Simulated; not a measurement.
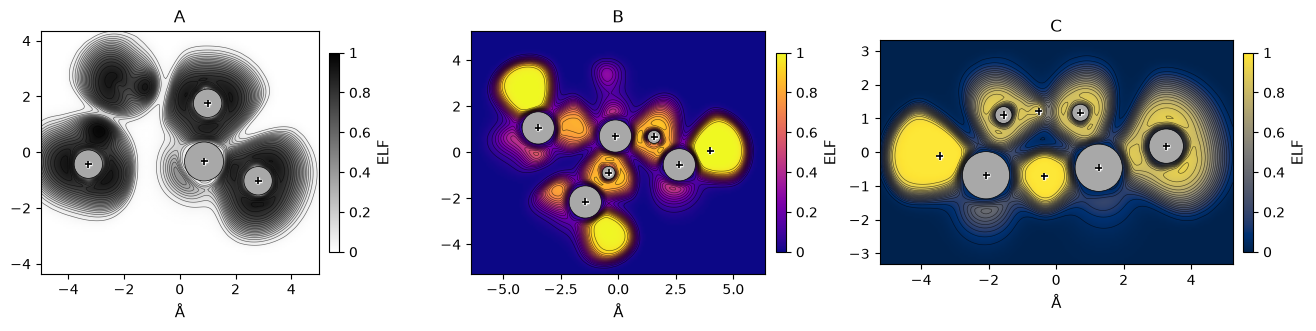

The electron localisation function of 3 systems, each on a plane through atoms (crosses mark nuclei in the plane; grey discs cover the cores).

Level of theory: RKS PBE0-D4/def2-TZVPP.

System 1: Cl₂FH₂OSi···FH₄Si, the plane of atoms Cl3, Si1 and H8. A transition-state structure; geometry: PBE0-D4/def2-TZVP.

```xyz
13

Si   -0.1615    1.2828   -0.6159
Si    0.6300   -1.5551    0.9769
Cl   -0.9572    2.7474   -1.8935
Cl    1.8298    1.7492   -0.8206
O    -1.0423    1.6016    0.7218
H    -0.5553   -1.0674   -1.1275
F    -0.7333    0.0334   -1.6599
H     0.3507   -0.0240    0.2298
F    -0.3428   -1.9371   -0.5614
H     0.5688   -3.0277    1.1862
H     2.0600   -1.2275    0.7754
H    -0.0487   -0.9584    2.1491
H    -1.5981    2.3827    0.6398
```

System 2: CH₆Cl₂Si₂···HCl···H₂O, the plane of atoms Cl3, Si1 and Cl4. The reactant side of a reaction path; geometry: PBE0-D4/def2-TZVP.

```
atom    x (Å)    y (Å)    z (Å)
  Si  -0.5111  -1.3679   0.1827
  Si  -1.0549   0.3298   1.7044
  Cl  -1.4459  -3.0892   0.8180
  Cl   1.5421  -1.7180   0.3711
   C  -0.8840  -1.1290  -1.6118
   H   1.0947   2.0751  -0.8057
  Cl  -0.0780   2.5083  -1.2343
   H   2.3918   0.4559  -0.0256
   O   2.5274   1.3956  -0.2118
   H   0.0422   1.3257   1.7806
   H  -1.2200  -0.3176   3.0322
   H  -2.3247   0.9869   1.3052
   H  -1.9622  -1.0127  -1.7469
   H  -0.3916  -0.2319  -1.9915
   H  -0.5502  -1.9996  -2.1804
   H   2.8243   1.7883   0.6135
```

System 3: CH₁₄O₄Si₄, the plane of atoms Si1, O4 and Si5. A transition-state structure; geometry: PBE0-D4/def2-TZVP.

```yaml
atoms:
  - { symbol: Si, position_ang: [-0.5085, 0.3431, 0.2466] }
  - { symbol: O, position_ang: [-0.2933, 0.1242, -1.6840] }
  - { symbol: Si, position_ang: [0.8007, 0.4111, -2.8609] }
  - { symbol: O, position_ang: [-1.2692, 0.3842, 1.7440] }
  - { symbol: Si, position_ang: [-1.0856, -0.4695, 3.1232] }
  - { symbol: O, position_ang: [0.6365, -0.7734, 0.5712] }
  - { symbol: Si, position_ang: [1.7019, -1.8906, 0.0391] }
  - { symbol: C, position_ang: [-0.0465, 2.1369, 0.0986] }
  - { symbol: H, position_ang: [-1.5559, -0.1630, -1.4528] }
  - { symbol: O, position_ang: [-2.0389, -0.3256, -0.4772] }
  - { symbol: H, position_ang: [0.5243, 1.7076, -3.5396] }
  - { symbol: H, position_ang: [2.1634, 0.4748, -2.2646] }
  - { symbol: H, position_ang: [0.7602, -0.6738, -3.8762] }
  - { symbol: H, position_ang: [-1.2486, -1.9318, 2.8922] }
  - { symbol: H, position_ang: [0.2489, -0.2365, 3.7386] }
  - { symbol: H, position_ang: [-2.1349, -0.0232, 4.0771] }
  - { symbol: H, position_ang: [3.0804, -1.3463, 0.1369] }
  - { symbol: H, position_ang: [1.4275, -2.2725, -1.3716] }
  - { symbol: H, position_ang: [1.5842, -3.0959, 0.8982] }
  - { symbol: H, position_ang: [0.0705, 2.5921, 1.0825] }
  - { symbol: H, position_ang: [-0.8260, 2.6866, -0.4377] }
  - { symbol: H, position_ang: [0.8786, 2.2615, -0.4683] }
  - { symbol: H, position_ang: [-2.8693, 0.0800, -0.2151] }
```

Match each panel to its system.

Answer. Panel A is system 2, CH₆Cl₂Si₂···HCl···H₂O: the plane holds Si and Cl. Si–Cl (2.06 Å): the ELF peaks at about 0.85 between the atoms; a shared but strongly polarised pair. Panel B is system 3, CH₁₄O₄Si₄: the plane holds Si, O and H. Si–O (1.63 Å): the ELF peaks at about 0.85 between the atoms (a shared but strongly polarised pair). Panel C is system 1, Cl₂FH₂OSi···FH₄Si: the plane holds Si, Cl, H and F. F7···H6 (1.24 Å): the ELF peaks at about 0.85 between the atoms.

Time and hardware: 3 timed runs behind this (PBE0-D4/def2-TZVPP; inputs of 13 to 23 atoms) took 6 to 22 s of wall time each, on one NVIDIA H100 GPU, with 4 threads of AMD EPYC 7R13. Launch command: `dft run in.yaml --threads 4 --pin off --events-out ev --progress --plain --max-ram 66560MiB --backend cuda --devices 0, --max-vram 37GiB`. The hosts and some GPUs were shared, and the program was a development build.
